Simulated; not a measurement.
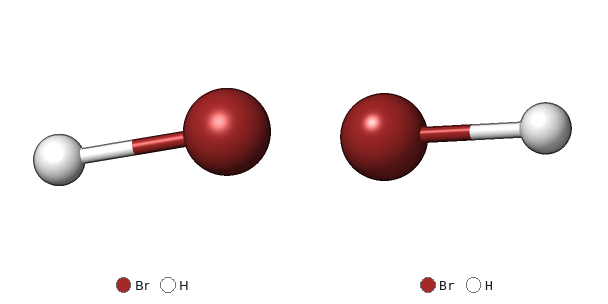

Both panels show the same species.

The computed structure is the end point of a PBE0-D4/def2-TZVP optimisation.

**Count the atoms of each element.**

HBr, 2 atoms: 1 hydrogen and 1 bromine.

**Give the symmetry (Schoenflies symbol).**

C∞v.

Cost: the PBE0-D4/def2-TZVP relaxation behind this (2 atoms in its input) took 1.9 s on 4 threads of Intel Xeon at 2.5 GHz. The host was shared, and the program was a development build.
